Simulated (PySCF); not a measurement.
Run report: C₂H₂F₃, geometry relaxation

- system: C₂H₂F₃, multiplicity 2
- method: PBE0-D3(BJ)/def2-SVP geometry optimisation, gas phase (PySCF 2.14.0)

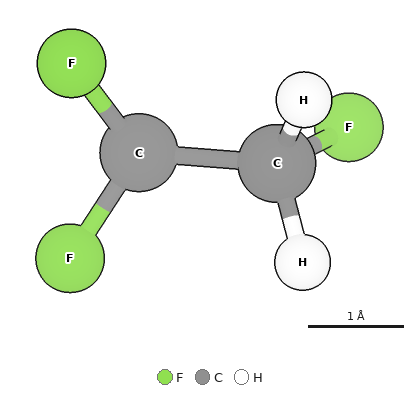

**Figure 1.** The structure as given in the input (ball-and-stick view, seen at a tilt). Bond lengths as drawn: C–C 1.48 Å, C–F 1.33 to 1.38 Å and C–H 1.10 Å.

**Input**
```
{"job": {"xc": "PBE0", "basis": "def2-SVP", "d3": "d3bj", "grid": 1, "kind": "geom"}, "charge": 0, "multiplicity": 2}
F      1.141906     0.128981    -1.381621
C      0.768808    -0.208541    -0.096462
C     -0.588280     0.294896     0.225086
F     -1.586495    -0.577439     0.360016
F     -0.719875     1.279016     1.113624
H      1.516530     0.245174     0.565159
H      0.794402    -1.303969    -0.051969
```

The first line tells a small driver script what to run in PySCF; the rest is the geometry in Å.

Machine: 1 CPU thread, shared host.

Launched with:
```bash
OMP_NUM_THREADS=1 python <driver script> task.json out
```

**Log**
```
step   0  E = -376.20380845  max force = 0.015060
step   1  E = -376.20398359  max force = 0.011912
step   2  E = -376.20501995  max force = 0.008302
step   3  E = -376.20533301  max force = 0.002052
step   4  E = -376.20538647  max force = 0.000684
step   5  E = -376.20544100  max force = 0.002048
step   6  E = -376.20579959  max force = 0.011780
step   7  E = -376.20547309  max force = 0.022840
step   8  E = -376.20637880  max force = 0.013926
step   9  E = -376.20673218  max force = 0.009465
step  10  E = -376.20703362  max force = 0.000633
step  11  E = -376.20703787  max force = 0.000240
optimisation converged
```

**Trajectory as extended XYZ (Å, eV, eV/Å), 12 frames, from step=0 to step=11**
```
7
Properties=species:S:1:pos:R:3:forces:R:3 step=0 energy=-10237.02705
F     1.1419    0.1290   -1.3816   -0.1714   0.1007  -0.0116
C     0.7688   -0.2085   -0.0965    0.1937   0.1438  -0.6009
C    -0.5883    0.2949    0.2251   -0.7744   0.2045   0.3829
F    -1.5865   -0.5774    0.3600    0.6024   0.2802  -0.0829
F    -0.7199    1.2790    1.1136    0.2426  -0.4902  -0.3849
H     1.5165    0.2452    0.5652   -0.0249  -0.0656   0.3688
H     0.7944   -1.3040   -0.0520   -0.0680  -0.1734   0.3285
7
Properties=species:S:1:pos:R:3:forces:R:3 step=1 energy=-10237.03182
F     1.1927    0.7739   -1.1489    0.0246   0.0908  -0.1556
C     0.8048    0.0843   -0.0430   -0.0951   0.1979   0.2572
C    -0.6910    0.0657    0.1180    0.4715  -0.6126  -0.1061
F    -1.1967   -1.1222   -0.1812   -0.4188   0.0660  -0.1113
F    -1.1763    0.4832    1.2671   -0.0119   0.1907   0.1423
H     1.2606    0.5381    0.8544   -0.0298   0.0085  -0.0337
H     1.1325   -0.9665   -0.1324    0.0595   0.0586   0.0072
7
Properties=species:S:1:pos:R:3:forces:R:3 step=2 energy=-10237.06002
F     1.1623    0.7803   -1.1554   -0.0092   0.0273  -0.0935
C     0.8195    0.0786   -0.0377   -0.4269  -0.1602   0.2612
C    -0.6711    0.0143    0.1470    0.1852  -0.0007  -0.3466
F    -1.2762   -1.1115   -0.2114    0.1546   0.2547   0.1910
F    -1.1713    0.4921    1.2697    0.0376  -0.1168   0.0357
H     1.2684    0.5574    0.8489   -0.0366   0.0016  -0.0208
H     1.1951   -0.9547   -0.1271    0.0952  -0.0059  -0.0271
7
Properties=species:S:1:pos:R:3:forces:R:3 step=3 energy=-10237.06854
F     1.1595    0.7762   -1.1566    0.0256   0.0237  -0.0806
C     0.8131    0.0756   -0.0369   -0.1055  -0.0659   0.0775
C    -0.6693    0.0206    0.1363   -0.0090  -0.0423  -0.1035
F    -1.2764   -1.1030   -0.2080    0.0649   0.0700   0.0160
F    -1.1548    0.4806    1.2728   -0.0010   0.0024   0.0934
H     1.2520    0.5604    0.8502   -0.0028   0.0099  -0.0057
H     1.2024   -0.9539   -0.1240    0.0279   0.0022   0.0028
7
Properties=species:S:1:pos:R:3:forces:R:3 step=4 energy=-10237.06999
F     1.1619    0.7691   -1.1617   -0.0093  -0.0044  -0.0187
C     0.8095    0.0755   -0.0367    0.0352   0.0023  -0.0071
C    -0.6710    0.0245    0.1341   -0.0240  -0.0099   0.0071
F    -1.2755   -1.0967   -0.2142   -0.0029   0.0067  -0.0229
F    -1.1481    0.4708    1.2818    0.0059  -0.0097   0.0348
H     1.2459    0.5661    0.8483    0.0003   0.0155  -0.0090
H     1.2040   -0.9527   -0.1176   -0.0052  -0.0004   0.0158
7
Properties=species:S:1:pos:R:3:forces:R:3 step=5 energy=-10237.07148
F     1.1622    0.7560   -1.1702   -0.0331  -0.0281   0.0282
C     0.8076    0.0764   -0.0355    0.1053   0.0467  -0.0728
C    -0.6720    0.0283    0.1344   -0.0249   0.0409   0.0969
F    -1.2787   -1.0847   -0.2295   -0.0436  -0.0432  -0.0507
F    -1.1408    0.4535    1.2954    0.0154  -0.0272  -0.0171
H     1.2425    0.5786    0.8436   -0.0018   0.0164  -0.0093
H     1.2057   -0.9516   -0.1043   -0.0172  -0.0053   0.0249
7
Properties=species:S:1:pos:R:3:forces:R:3 step=6 energy=-10237.08124
F     1.1561    0.6399   -1.2335   -0.1761  -0.1470   0.3108
C     0.7977    0.0860   -0.0235    0.4610   0.2521  -0.4724
C    -0.6766    0.0601    0.1468    0.0018   0.2281   0.6058
F    -1.3084   -0.9704   -0.3555   -0.2419  -0.2799  -0.2560
F    -1.0848    0.2946    1.3928    0.0272  -0.0332  -0.2863
H     1.2250    0.6829    0.7963    0.0154   0.0147   0.0043
H     1.2177   -0.9365    0.0105   -0.0874  -0.0348   0.0938
7
Properties=species:S:1:pos:R:3:forces:R:3 step=7 energy=-10237.07235
F     1.1232    0.4506   -1.3007   -0.2937  -0.0676   0.7139
C     0.7881    0.1032   -0.0013    0.8351   0.3181  -0.9608
C    -0.6786    0.1089    0.1844    0.0387   0.0673   1.1745
F    -1.3443   -0.7562   -0.5183   -0.5419  -0.4810  -0.5365
F    -1.0138    0.0217    1.4829    0.0571   0.1503  -0.5946
H     1.2203    0.8247    0.7061    0.1098   0.0258   0.0316
H     1.2316   -0.8962    0.1810   -0.2050  -0.0130   0.1719
7
Properties=species:S:1:pos:R:3:forces:R:3 step=8 energy=-10237.09700
F     1.1354    0.5474   -1.2697   -0.1767  -0.1400   0.3988
C     0.7970    0.0959   -0.0128    0.4550   0.2524  -0.5422
C    -0.6765    0.0818    0.1670    0.0118   0.2381   0.7161
F    -1.3276   -0.8699   -0.4492   -0.2585  -0.2986  -0.2459
F    -1.0550    0.1651    1.4450    0.0475  -0.0292  -0.4172
H     1.2342    0.7571    0.7510   -0.0046   0.0028   0.0071
H     1.2192   -0.9208    0.1027   -0.0744  -0.0255   0.0833
7
Properties=species:S:1:pos:R:3:forces:R:3 step=9 energy=-10237.10661
F     1.1282    0.5329   -1.2716   -0.0955  -0.0883   0.2352
C     0.8007    0.1000   -0.0126    0.2556   0.1583  -0.3445
C    -0.6760    0.0862    0.1727    0.0163   0.1425   0.4867
F    -1.3307   -0.8553   -0.4649   -0.1484  -0.1744  -0.1642
F    -1.0535    0.1435    1.4477    0.0265  -0.0140  -0.2742
H     1.2445    0.7680    0.7424   -0.0255  -0.0021   0.0065
H     1.2134   -0.9187    0.1202   -0.0290  -0.0221   0.0547
7
Properties=species:S:1:pos:R:3:forces:R:3 step=10 energy=-10237.11482
F     1.1087    0.4757   -1.2850    0.0180   0.0003  -0.0169
C     0.8064    0.1079   -0.0110   -0.0326  -0.0174   0.0209
C    -0.6733    0.0976    0.1928    0.0011   0.0249   0.0223
F    -1.3457   -0.7874   -0.5180    0.0081   0.0013  -0.0074
F    -1.0379    0.0596    1.4645   -0.0087  -0.0065  -0.0205
H     1.2556    0.8089    0.7107   -0.0055  -0.0005   0.0048
H     1.2127   -0.9058    0.1799    0.0196  -0.0021  -0.0031
7
Properties=species:S:1:pos:R:3:forces:R:3 step=11 energy=-10237.11493
F     1.1077    0.4715   -1.2865    0.0090   0.0007   0.0016
C     0.8061    0.1077   -0.0106   -0.0117  -0.0076   0.0109
C    -0.6734    0.0988    0.1943    0.0051   0.0030   0.0080
F    -1.3469   -0.7819   -0.5209    0.0031   0.0039  -0.0086
F    -1.0370    0.0538    1.4659   -0.0076  -0.0011  -0.0124
H     1.2550    0.8113    0.7088   -0.0007  -0.0001   0.0013
H     1.2152   -0.9046    0.1829    0.0028   0.0012  -0.0007
```

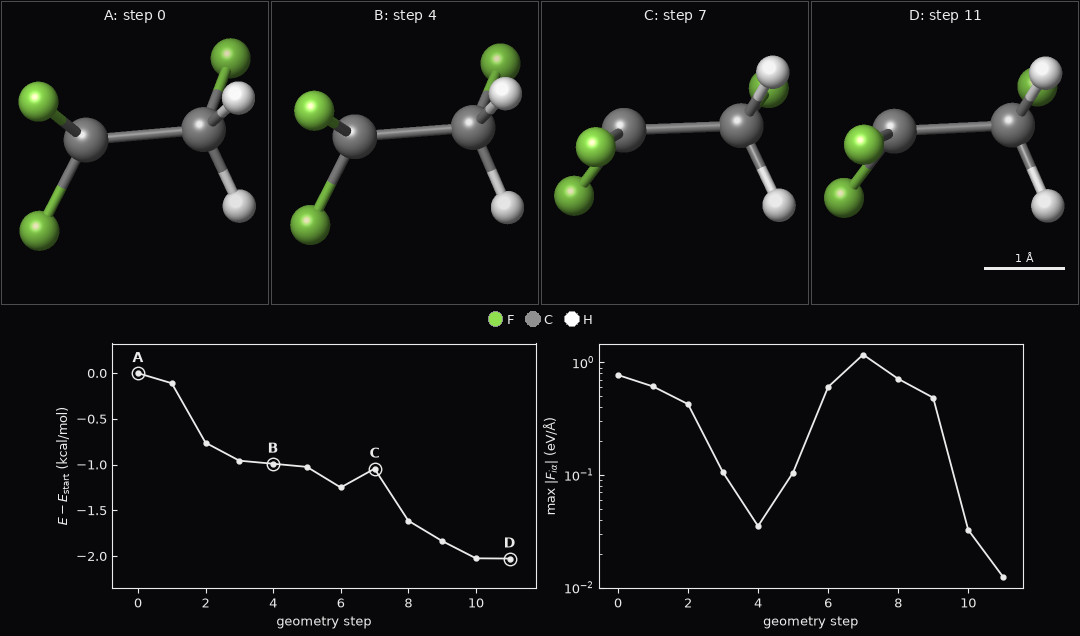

**Figure 2.** Frames of the relaxation (ball-and-stick view, seen at a tilt) above the curves, on which the letters mark them (steps are counted from 0).

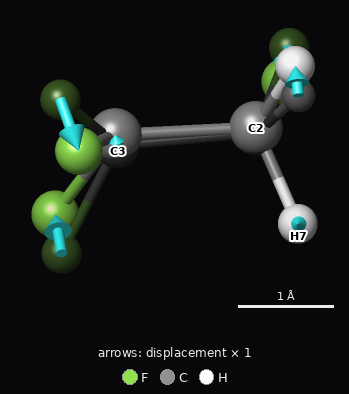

**Figure 3.** Start (faint) and end (solid) with the displacements as teal arrows, at true length (ball-and-stick view, seen at a tilt). The two geometries are laid on each other by the best rigid fit. After 11 geometry steps the energy has fallen by 2.03 kcal/mol. The largest force component goes from 0.77 to 0.012 eV/Å. The atom that moves furthest after the best rigid fit is F5 (0.62 Å). Largest moves by element: F 0.62 Å, H 0.41 Å, C 0.13 Å. Among the contacts that change: F1–C2 1.380 → 1.361 Å, C3–F4 1.333 → 1.319 Å, C2–H7 1.097 → 1.109 Å, C2–C3 1.483 → 1.494 Å. Among the angles that change: C2–C3–F5 119.1° → 113.8°, F1–C2–H6 106.0° → 110.6°, H6–C2–H7 111.9° → 108.6°. (Atoms are counted from 1 in the order of the input.)

**Results in brief**

```tsv
quantity	value
outcome	converged
total energy	−376.207038 hartree
⟨S²⟩	0.753
dipole moment	1.61 D
point group	C1
wall time	36 s
peak memory	0.49 GiB
```

Hardware used: one thread of Arm Neoverse V1. The machine was shared with other jobs.
